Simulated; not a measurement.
**Ab initio dynamics of molten SrBr2 (117 atoms)**

Aim: follow SrBr2 (117 atoms) in the fluid state with forces from DFT, and read its local order and motion.

Method: Kohn-Sham DFT, PBE+D3(BJ), PAW (set soft_2), plane waves.

## 1. Set-up

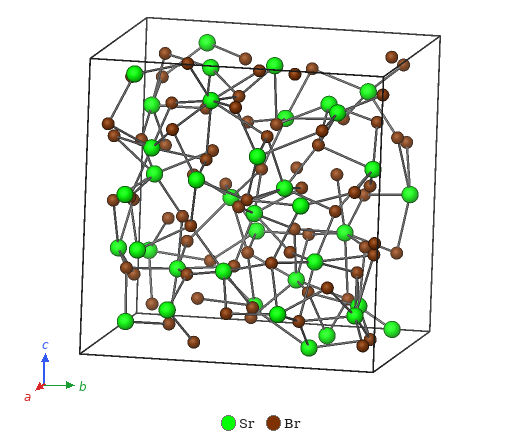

The cell as given, slightly off an axis (strontium green, bromine brown). Bonds to atoms that aren't drawn are left out.

The cell holds 117 atoms: 39 Sr and 78 Br. Its edges and angles: a = 16.326 Å, b = 16.326 Å, c = 16.326 Å, α = 90.0°, β = 90.0°, γ = 90.0°. 117 atoms (39 Sr, 78 Br) packed at random in a cube at 3.68 g/cm³ and pushed apart as soft spheres, cations and anions kept from their own kind; a start for melting by ab initio MD, not an equilibrated structure. The density is the measured one of the melt at 950 K (3.6822 g/cm³).

Before any run, some limits are plain. The Brillouin zone is sampled at Γ only, in a cell whose shortest periodic width is 16 Å.

## 2. Single point at the start

The forces at the start show how far the geometry lies from a minimum of this functional.

File input.yaml:

```yaml
crystal:
  lattice:
    - [16.3262, 0.0, 0.0]
    - [0.0, 16.3262, 0.0]
    - [0.0, 0.0, 16.3262]
  atoms:
    - { symbol: Sr, position: [0.97759, 0.13059, 0.54468] }
    - { symbol: Sr, position: [0.28892, 0.70516, 0.00761] }
    - { symbol: Sr, position: [0.18695, 0.7972, 0.82443] }
    - { symbol: Sr, position: [0.82497, 0.25914, 0.14085] }
    - { symbol: Sr, position: [0.96477, 0.66175, 0.16972] }
    - { symbol: Sr, position: [0.80206, 0.18279, 0.6815] }
    - { symbol: Sr, position: [0.663, 0.61319, 0.55238] }
    - { symbol: Sr, position: [0.5727, 0.89509, 0.6211] }
    - { symbol: Sr, position: [0.42878, 0.0114, 0.28089] }
    - { symbol: Sr, position: [0.20265, 0.346, 0.44079] }
    - { symbol: Sr, position: [0.68975, 0.79029, 0.82222] }
    - { symbol: Sr, position: [0.861, 0.1574, 0.34254] }
    - { symbol: Sr, position: [0.60758, 0.15893, 0.56502] }
    - { symbol: Sr, position: [0.08351, 0.41683, 0.06235] }
    - { symbol: Sr, position: [0.20085, 0.57736, 0.17596] }
    - { symbol: Sr, position: [0.9366, 0.5688, 0.69441] }
    - { symbol: Sr, position: [0.49274, 0.22673, 0.23253] }
    - { symbol: Sr, position: [0.86705, 0.12831, 0.93724] }
    - { symbol: Sr, position: [0.92028, 0.36098, 0.60072] }
    - { symbol: Sr, position: [0.73544, 0.88178, 0.14689] }
    - { symbol: Sr, position: [0.17968, 0.90535, 0.02607] }
    - { symbol: Sr, position: [0.00819, 0.0364, 0.21591] }
    - { symbol: Sr, position: [0.23675, 0.52841, 0.72457] }
    - { symbol: Sr, position: [0.69602, 0.73161, 0.31491] }
    - { symbol: Sr, position: [0.00676, 0.39996, 0.30353] }
    - { symbol: Sr, position: [0.68454, 0.09201, 0.07208] }
    - { symbol: Sr, position: [0.86884, 0.70924, 0.52702] }
    - { symbol: Sr, position: [0.18166, 0.73362, 0.34247] }
    - { symbol: Sr, position: [0.4262, 0.83537, 0.13487] }
    - { symbol: Sr, position: [0.39527, 0.70457, 0.80496] }
    - { symbol: Sr, position: [0.78504, 0.37638, 0.85127] }
    - { symbol: Sr, position: [0.42282, 0.30277, 0.90796] }
    - { symbol: Sr, position: [0.58814, 0.70165, 0.00718] }
    - { symbol: Sr, position: [0.13827, 0.94257, 0.47887] }
    - { symbol: Sr, position: [0.07963, 0.22317, 0.9398] }
    - { symbol: Sr, position: [0.78183, 0.43817, 0.27681] }
    - { symbol: Sr, position: [0.45993, 0.52691, 0.9337] }
    - { symbol: Sr, position: [0.29838, 0.08344, 0.75023] }
    - { symbol: Sr, position: [0.43073, 0.47, 0.42593] }
    - { symbol: Br, position: [0.89771, 0.94259, 0.07164] }
    - { symbol: Br, position: [0.54537, 0.61786, 0.31973] }
    - { symbol: Br, position: [0.79857, 0.32411, 0.42647] }
    - { symbol: Br, position: [0.33154, 0.23964, 0.52885] }
    - { symbol: Br, position: [0.12747, 0.37879, 0.68773] }
    - { symbol: Br, position: [0.03831, 0.88595, 0.90014] }
    - { symbol: Br, position: [0.38241, 0.65367, 0.16326] }
    - { symbol: Br, position: [0.23223, 0.70884, 0.54516] }
    - { symbol: Br, position: [0.92563, 0.31821, 0.99256] }
    - { symbol: Br, position: [0.50793, 0.20732, 0.04636] }
    - { symbol: Br, position: [0.15753, 0.10799, 0.59684] }
    - { symbol: Br, position: [0.57986, 0.70758, 0.69299] }
    - { symbol: Br, position: [0.73488, 0.35692, 0.64334] }
    - { symbol: Br, position: [0.61289, 0.44997, 0.47235] }
    - { symbol: Br, position: [0.67977, 0.22268, 0.81917] }
    - { symbol: Br, position: [0.12435, 0.08292, 0.82193] }
    - { symbol: Br, position: [0.29438, 0.4634, 0.55677] }
    - { symbol: Br, position: [0.19014, 0.40668, 0.25633] }
    - { symbol: Br, position: [0.087, 0.06829, 0.04726] }
    - { symbol: Br, position: [0.84813, 0.52175, 0.53313] }
    - { symbol: Br, position: [0.98324, 0.49725, 0.86273] }
    - { symbol: Br, position: [0.31842, 0.27171, 0.75417] }
    - { symbol: Br, position: [0.36069, 0.90559, 0.97236] }
    - { symbol: Br, position: [0.13597, 0.74292, 0.1121] }
    - { symbol: Br, position: [0.66869, 0.29232, 0.24147] }
    - { symbol: Br, position: [0.60271, 0.07363, 0.24141] }
    - { symbol: Br, position: [0.53625, 0.05587, 0.87825] }
    - { symbol: Br, position: [0.94001, 0.27692, 0.76865] }
    - { symbol: Br, position: [0.5591, 0.85083, 0.26715] }
    - { symbol: Br, position: [0.06551, 0.58882, 0.31205] }
    - { symbol: Br, position: [0.31842, 0.22354, 0.30134] }
    - { symbol: Br, position: [0.44877, 0.88042, 0.76291] }
    - { symbol: Br, position: [0.95439, 0.68986, 0.98313] }
    - { symbol: Br, position: [0.42545, 0.53375, 0.73057] }
    - { symbol: Br, position: [0.79654, 0.87722, 0.57305] }
    - { symbol: Br, position: [0.59792, 0.43489, 0.84303] }
    - { symbol: Br, position: [0.1864, 0.37552, 0.90922] }
    - { symbol: Br, position: [0.57709, 0.90692, 0.04671] }
    - { symbol: Br, position: [0.75281, 0.56513, 0.73643] }
    [... 33 atom lines left out ...]
    - { symbol: Br, position: [0.07571, 0.69479, 0.71109] }
    - { symbol: Br, position: [0.63782, 0.51401, 0.13887] }
    - { symbol: Br, position: [0.03176, 0.76664, 0.45193] }
    - { symbol: Br, position: [0.40696, 0.85597, 0.53952] }
    - { symbol: Br, position: [0.07593, 0.54211, 0.53594] }
    - { symbol: Br, position: [0.61339, 0.77943, 0.47757] }
kpoints:
  mp_grid: { grid: [1, 1, 1] }
hamiltonian:
  xc: pbe
  dispersion: d3bj
scf:
  occupations: { method: fermi_dirac, width: 0.122 }
output:
  forces: true
```

Launch:

```bash
$ dft run input.yaml --threads 32 --pin off --max-ram 143360MiB --backend cuda --events-out ev --progress --plain --runs-dir out
```

Numbers of over 12 decimals in the logs are rounded to 6 here.

The program printed:

```text
band count auto-derived: 594 (N_el = 936.0; filled up to band 468; 585 by the electrons, moments and atoms)
Engine: dft, aarch64-unknown-linux-gnu
Pseudopotentials: kind: paw
Pseudopotential: Sr, paw, valence charge 10, recommended cutoff 420 eV (normal), Sr.paw
Pseudopotential: Br, paw, valence charge 7, recommended cutoff 420 eV (normal), Br.paw
[... 5 lines on functional and potentials left out ...]
device memory: the entry about to start is reckoned to put 8.6 GiB on a device that reports 182.5 GiB free
GPU FFT provider: cuFFT
GPU libraries: cuBLAS 13.8.1, cuFFT 12.4.0, cuSOLVER 12.3.2
GPU matrix products: emulated (plane waves: as basis.precision tells), large ones in fixed point in workspaces of 1.00 GiB
Crystal: 117 atoms, lattice volume = 4351.664 Å³
Basis set: ecut = 420 eV, 84967 PW (Γ), exchange–correlation on 240×240×240 points (8 copies of the dense FFT grid, shifted against one another)
Bands: 594, of which v1, the nominal top of the filled ones, is band 468 counted from 1 (467 counted from 0)
Symmetry: 1 space group operations
Space group: P1 (ITA 1), of the structure as read, at distance tolerance 1.6e-4 Å
k-points: 1
[... 5 lines on functional and potentials left out ...]
Initial density: superposition of atomic densities (neutral atoms: chi_scale 0, normalization atom), corrected by the library's trained network
Initial wavefunctions: pseudopotential atomic-orbital guess
GPU buffer pool allocated for 1728000 grid points (all kernels)
GPU transforms: local potential and band sums: pruned to the plane-wave sphere, on 120×120×120
Functional: x = pbe(κ = 0.804, μ = 0.219515), c = pbe(β = 0.066725)
SCF iter   1: F=—  HF=-355515.202538 eV  |F-HF|=—  |Δ(HF+E_count)|=         —  Δρ=2.47e-3  dr2=1.34e0  ethr=1.77e-3  ⟨swp⟩=11.0  Hψ=3933  notcnv=0  defer=39
preconditioner: auto → LDOS  [metal: Δε(μ)=0.118 eV  Ē_g=5.218 eV  σ=0.122 eV  W_gap=0.23  n_scr=738 (ndim 8)  ℏωp=12.2 eV  f_vac=0.038  D(μ)=39.27/eV (n_scr^D=170)  β→1.0]
SCF iter   2: F=—  HF=-355515.163501 eV  |F-HF|=—  |Δ(HF+E_count)|=   3.90e-2  Δρ=1.25e-3  dr2=2.75e-1  ethr=1.43e-4  ⟨swp⟩=3.0  Hψ=1215  notcnv=0  defer=33
SCF iter   3: F=—  HF=-355515.124998 eV  |F-HF|=—  |Δ(HF+E_count)|=   3.85e-2  Δρ=6.90e-4  dr2=8.21e-2  ethr=2.94e-5  ⟨swp⟩=2.0  Hψ=975  notcnv=0  defer=33
SCF iter   4: F=—  HF=-355515.103181 eV  |F-HF|=—  |Δ(HF+E_count)|=   2.18e-2  Δρ=2.90e-4  dr2=1.46e-2  ethr=8.77e-6  ⟨swp⟩=2.0  Hψ=829  notcnv=0  defer=33
SCF iter   5: F=—  HF=-355515.117484 eV  |F-HF|=—  |Δ(HF+E_count)|=   1.43e-2  Δρ=1.60e-4  dr2=4.81e-3  ethr=1.56e-6  ⟨swp⟩=2.0  Hψ=966  notcnv=0  defer=33
SCF iter   6: F=—  HF=-355515.109466 eV  |F-HF|=—  |Δ(HF+E_count)|=   8.02e-3  Δρ=7.63e-5  dr2=1.03e-3  ethr=5.14e-7  ⟨swp⟩=2.0  Hψ=745  notcnv=0  defer=33
SCF iter   7: F=—  HF=-355515.117140 eV  |F-HF|=—  |Δ(HF+E_count)|=   7.67e-3  Δρ=3.67e-5  dr2=2.22e-4  ethr=1.11e-7  ⟨swp⟩=2.0  Hψ=936  notcnv=0  defer=33
SCF iter   8: F=—  HF=-355515.107617 eV  |F-HF|=—  |Δ(HF+E_count)|=   9.52e-3  Δρ=1.76e-5  dr2=4.67e-5  ethr=2.37e-8  ⟨swp⟩=2.0  Hψ=1020  notcnv=0  defer=33
SCF iter   9: F=—  HF=-355515.107619 eV  |F-HF|=—  |Δ(HF+E_count)|=   1.88e-6  Δρ=9.26e-6  dr2=1.10e-5  ethr=4.99e-9  ⟨swp⟩=2.0  Hψ=944  notcnv=0  defer=33
SCF iter  10: F=—  HF=-355515.107619 eV  |F-HF|=—  |Δ(HF+E_count)|=   6.24e-7  Δρ=4.94e-6  dr2=2.83e-6  ethr=1.18e-9  ⟨swp⟩=2.0  Hψ=934  notcnv=0  defer=33
SCF iter  11: F=-355515.107619 eV  HF=-355515.107619 eV  |F-HF|=1.77e-7  |Δ(HF+E_count)|=   2.93e-7  Δρ=2.58e-6  dr2=6.60e-7  ethr=1.07e-10  ⟨swp⟩=4.0  Hψ=1965  notcnv=0
SCF 1 converged in 11 iterations: F = -355515.107619 eV  dr2 = 6.60e-7
  greatest PAW one-centre occupation: 0.988 electrons in one spin orbital (limit 2), on the Sr atom at site 32 (counted from 0), in its partial waves of l = 0
SCF converged after 11 iterations
Free energy (F): -355515.107619 eV
Harris-Foulkes:  -355515.107619 eV  (|F-HF|=1.77e-7)
Internal energy: -355513.014856 eV  (E = F + TS)
E sigma→0 (E₀):  -355514.061237 eV
Entropy (-TS):   -2.092764 eV (-17.887 meV/atom)
Fermi energy:    3.793957 eV
--- Per-component energies (eV) ---
  E_band       = -6770.864051
  E_kinetic    = 19857.813170
  E_local      = -48916.214574  (includes V_loc(G=0)·N_el)
  E_nonlocal   = 13344.104391
  E_hartree    = 12891.080083
  E_xc         = -27351.953921
  E_vxc        = -14345.418041  (∫ρ·V_xc dr)
  E_paw        = -280331.205564  (= ΣΔE_a)
  E_vpaw       = -2493.303730  (= ΣTr[D̂ρ^β])
  E_aug_tail   = -0.000051  (compensation charges beyond the density's cutoff)
  E_ewald      = -44980.567129
  E_disp       = -26.071263  (pairwise vdW)
  E_smearing   = -2.092764  (= −TS)
  E_closure    = 0.000000  (closes the sum)
  Σ components = -355515.107619   (vs F -355515.107619, Δ=0.00e0)
--- Forces (eV/Å), atoms counted from 1 ---
[... 117 lines of forces left out ...]
  max |Σ_I F_I| component: 1.10e-4 eV/Å
```

Elapsed: 2.3 s, on 1 × NVIDIA GB200 with 32 threads of Arm Neoverse V2, shared host; peak memory 1.9 GiB.

That memory is the host's; the program planned up to 8.6 GiB on the GPU. Forces of this run were stored rounded, and per-atom blocks of the log weren't kept.

The run gave:

- free energy: -355515.1076 eV
- free energy per atom: -3038.5907 eV/atom
- SCF cycles: 11
- r.m.s. force component: 0.676 eV/Å
- longest force: 2.791 eV/Å
- Fermi energy: 3.794 eV

The r.m.s. force component of 0.68 eV/Å sets the starting point.

Length of the force by element:

```
element  coordination  atoms  mean length of the force (eV/Å)  spread  least  most
     Br           all     78                            0.727   0.355  0.086  1.62
     Sr           all     39                             1.58   0.565  0.297  2.79
```

## 3. Melting at 1420 K

The random start is held at a high temperature, to make it forget its packing.

input.yaml: that of step 2 with these lines changed.

```diff
@@ -16 +16,8 @@
   forces: true
+md:
+  timestep: 3
+  n_steps: 300
+  ensemble: nvt_langevin
+  temperature: 1420
+  initial_velocities: maxwell_boltzmann
+  seed: 8623
```

The program printed:

```text
Warning: md: disabling space-group detection — thermal motion breaks the input geometry's symmetry, so no spatial operation reduces the k-mesh or symmetrises the density; time reversal is kept, so that k and −k are solved as one point where they differ and the mesh holds both, and exact exchange and, on two spinor components, a DFT+U term hold to it where the run has them: [...]
[...]
Crystal: 117 atoms, lattice volume = 4351.664 Å³
Basis set: ecut = 420 eV, 84967 PW (Γ), exchange–correlation on 240×240×240 points (8 copies of the dense FFT grid, shifted against one another)
Bands: 594, of which v1, the nominal top of the filled ones, is band 468 counted from 1 (467 counted from 0)
Symmetry: 1 space group operations
k-points: 1
[...]
SCF iter   1: F=—  HF=-355515.202500 eV  |F-HF|=—  |Δ(HF+E_count)|=         —  Δρ=2.47e-3  dr2=1.34e0  ethr=1.77e-3  ⟨swp⟩=11.0  Hψ=3933  notcnv=0  defer=39
[...]
SCF iter   2: F=—  HF=-355515.163495 eV  |F-HF|=—  |Δ(HF+E_count)|=   3.90e-2  Δρ=1.25e-3  dr2=2.75e-1  ethr=1.43e-4  ⟨swp⟩=3.0  Hψ=1215  notcnv=0  defer=33
[...]
SCF iter  13: F=-355515.107620 eV  HF=-355515.107620 eV  |F-HF|=1.48e-8  |Δ(HF+E_count)|=   3.32e-8  Δρ=7.28e-7  dr2=5.54e-8  ethr=1.07e-11  ⟨swp⟩=4.0  Hψ=1918  notcnv=0
SCF 1 converged in 13 iterations: F = -355515.107620 eV  dr2 = 5.54e-8
[...]
md step     0: t =     0.00 fs  T =  1407.9 K  F+E_penalty+E_count = -355515.10761957 eV  E_kin = 21.291707 eV  (13 SCF iters)
[... from here on, the SCF cycles and remarks between the steps are left out ...]
md step    16: t =    48.00 fs  T =  1680.2 K  F+E_penalty+E_count = -355522.81206740 eV  E_kin = 25.409854 eV  (8 SCF iters)
md step    36: t =   108.00 fs  T =  1757.8 K  F+E_penalty+E_count = -355531.88185083 eV  E_kin = 26.584237 eV  (9 SCF iters)
md step    56: t =   168.00 fs  T =  1856.9 K  F+E_penalty+E_count = -355539.95668922 eV  E_kin = 28.082779 eV  (8 SCF iters)
md step    76: t =   228.00 fs  T =  1690.9 K  F+E_penalty+E_count = -355543.96383360 eV  E_kin = 25.572491 eV  (7 SCF iters)
md step    96: t =   288.00 fs  T =  1605.5 K  F+E_penalty+E_count = -355544.81740486 eV  E_kin = 24.281320 eV  (6 SCF iters)
md step   116: t =   348.00 fs  T =  1512.8 K  F+E_penalty+E_count = -355548.80015059 eV  E_kin = 22.878059 eV  (6 SCF iters)
md step   136: t =   408.00 fs  T =  1549.8 K  F+E_penalty+E_count = -355550.32517444 eV  E_kin = 23.438253 eV  (5 SCF iters)
md step   156: t =   468.00 fs  T =  1404.3 K  F+E_penalty+E_count = -355551.75676281 eV  E_kin = 21.238206 eV  (5 SCF iters)
md step   176: t =   528.00 fs  T =  1375.2 K  F+E_penalty+E_count = -355554.74632678 eV  E_kin = 20.797615 eV  (5 SCF iters)
md step   196: t =   588.00 fs  T =  1426.7 K  F+E_penalty+E_count = -355555.18355754 eV  E_kin = 21.577116 eV  (5 SCF iters)
md step   216: t =   648.00 fs  T =  1542.1 K  F+E_penalty+E_count = -355553.17228608 eV  E_kin = 23.321548 eV  (5 SCF iters)
md step   220: t =   660.00 fs  T =  1612.5 K  F+E_penalty+E_count = -355553.70132419 eV  E_kin = 24.386722 eV  (7 SCF iters)
md step   224: t =   672.00 fs  T =  1561.0 K  F+E_penalty+E_count = -355554.25395560 eV  E_kin = 23.607393 eV  (5 SCF iters)
md step   228: t =   684.00 fs  T =  1484.7 K  F+E_penalty+E_count = -355554.21889454 eV  E_kin = 22.454387 eV  (5 SCF iters)
md step   232: t =   696.00 fs  T =  1461.4 K  F+E_penalty+E_count = -355554.08417743 eV  E_kin = 22.100895 eV  (5 SCF iters)
md step   236: t =   708.00 fs  T =  1441.3 K  F+E_penalty+E_count = -355553.91546891 eV  E_kin = 21.796737 eV  (5 SCF iters)
md step   240: t =   720.00 fs  T =  1389.4 K  F+E_penalty+E_count = -355553.57977410 eV  E_kin = 21.013081 eV  (7 SCF iters)
md step   244: t =   732.00 fs  T =  1404.3 K  F+E_penalty+E_count = -355552.98049519 eV  E_kin = 21.237270 eV  (5 SCF iters)
md step   248: t =   744.00 fs  T =  1376.0 K  F+E_penalty+E_count = -355552.42626385 eV  E_kin = 20.809932 eV  (6 SCF iters)
md step   252: t =   756.00 fs  T =  1441.6 K  F+E_penalty+E_count = -355552.26594216 eV  E_kin = 21.801453 eV  (6 SCF iters)
md step   256: t =   768.00 fs  T =  1372.3 K  F+E_penalty+E_count = -355552.79816702 eV  E_kin = 20.754249 eV  (6 SCF iters)
md step   260: t =   780.00 fs  T =  1527.8 K  F+E_penalty+E_count = -355554.24175675 eV  E_kin = 23.105744 eV  (7 SCF iters)
md step   264: t =   792.00 fs  T =  1773.6 K  F+E_penalty+E_count = -355555.40339365 eV  E_kin = 26.822650 eV  (5 SCF iters)
md step   268: t =   804.00 fs  T =  1739.9 K  F+E_penalty+E_count = -355555.62886544 eV  E_kin = 26.312846 eV  (5 SCF iters)
md step   272: t =   816.00 fs  T =  1589.1 K  F+E_penalty+E_count = -355555.04440665 eV  E_kin = 24.032146 eV  (5 SCF iters)
md step   276: t =   828.00 fs  T =  1431.4 K  F+E_penalty+E_count = -355554.48650244 eV  E_kin = 21.646973 eV  (6 SCF iters)
md step   280: t =   840.00 fs  T =  1457.2 K  F+E_penalty+E_count = -355554.44612211 eV  E_kin = 22.037345 eV  (7 SCF iters)
md step   284: t =   852.00 fs  T =  1413.7 K  F+E_penalty+E_count = -355554.75513020 eV  E_kin = 21.380355 eV  (5 SCF iters)
md step   288: t =   864.00 fs  T =  1468.5 K  F+E_penalty+E_count = -355555.53550239 eV  E_kin = 22.208247 eV  (5 SCF iters)
md step   292: t =   876.00 fs  T =  1493.7 K  F+E_penalty+E_count = -355555.89028431 eV  E_kin = 22.589694 eV  (5 SCF iters)
md step   296: t =   888.00 fs  T =  1591.1 K  F+E_penalty+E_count = -355555.68168981 eV  E_kin = 24.063409 eV  (5 SCF iters)
md step   299: t =   897.00 fs  T =  1676.4 K  F+E_penalty+E_count = -355555.38043830 eV  E_kin = 25.352181 eV  (5 SCF iters)
md step   300: t =   900.00 fs  T =  1724.7 K  F+E_penalty+E_count = -355555.24910380 eV  E_kin = 26.083741 eV  (7 SCF iters)
SCF converged after 7 iterations
Free energy (F): -355555.249104 eV
[...]
Internal energy: -355555.248389 eV  (E = F + TS)
E sigma→0 (E₀):  -355555.248746 eV
Entropy (-TS):   -0.000715 eV (-0.006 meV/atom)
Fermi energy:    4.546834 eV
[...]
--- Forces (eV/Å), atoms counted from 1 ---
[... 117 lines of forces left out ...]
  max |Σ_I F_I| component: 5.78e-6 eV/Å
--- MD trajectory: 300 steps, t = 0.0 → 900.0 fs ---
  final state: T = 1724.7 K   F+E_penalty+E_count = -355555.24910380 eV   E_kin = 26.083741 eV
```

Elapsed: 3.4 min, on 1 × NVIDIA GB200 with 32 threads; peak memory 1.9 GiB.

That memory is the host's.

The program notes that it switched symmetry off.

Rows from the run:

```
time (fs)  T (K)  potential (meV/atom)
      0.0   1408                   0.0
     60.0   1663                 -77.0
    120.0   1772                -157.8
    180.0   1923                -215.5
    240.0   1597                -255.1
    300.0   1653                -260.1
    360.0   1493                -291.8
    420.0   1573                -307.9
    480.0   1388                -319.5
    540.0   1348                -338.3
    600.0   1461                -341.6
    660.0   1613                -329.9
    720.0   1389                -328.8
    780.0   1528                -334.5
    840.0   1457                -336.2
    900.0   1725                -343.1
```

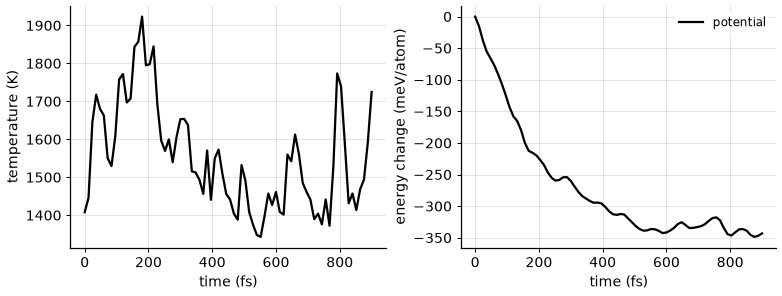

Temperature and energies against time.

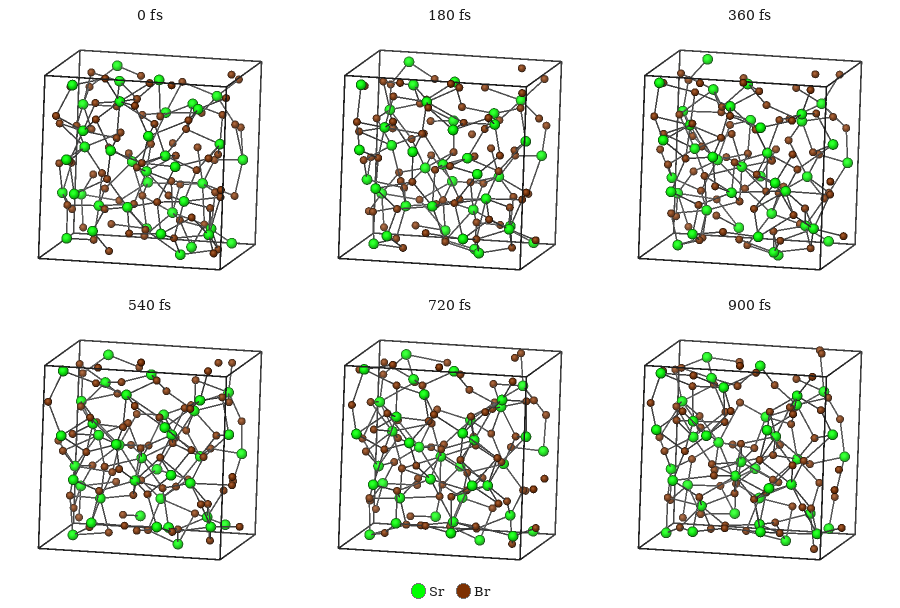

6 frames of the run. Bonds to atoms that aren't drawn are left out.

Mean square displacement from the first frame to the last: Sr 2.4 Å², Br 2.3 Å².

Mean square displacement against time lag:

```
time lag (fs)  Br (Å²)  Sr (Å²)
            3   4.3e-4   3.9e-4
           21   0.0198   0.0178
           57    0.122    0.107
           75    0.190    0.165
          114    0.343    0.292
          132    0.408    0.348
          150    0.469    0.403
          189    0.586    0.517
          207    0.635    0.567
          243    0.724    0.659
          261    0.766    0.701
          300    0.852    0.790
          318    0.891    0.830
          336    0.928    0.871
          375     1.01    0.966
          393     1.04     1.01
          429     1.11     1.11
          450     1.15     1.17
```

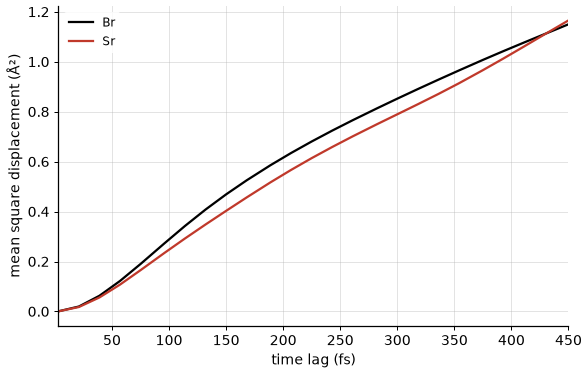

Mean square displacement against time lag.

Over the second half of 900 fs the temperature averages 1469 K with swings of 103 K r.m.s. From first frame to last Sr has the largest mean square displacement, 2.4 Å² at the end; the farthest move is 3.55 Å. By the end of the lags followed (0.45 ps), the least mobile element has a mean square displacement of 1.2 Å², too little over such short lags to show that the memory of the start is lost. The run spans 0.90 ps, too short for its means to be equilibrium values.

(Continued in part 2 of 5.)

[Logs are printed without paths, hosts, clocks, repeated set-up lines and the standing remarks that a program may print on its own settings, such as how far it seeks lower states.]

[Hosts, paths, dates, database ids (printed as entryN), source tags and the programs' standing remarks are cut or masked in the printed files.]
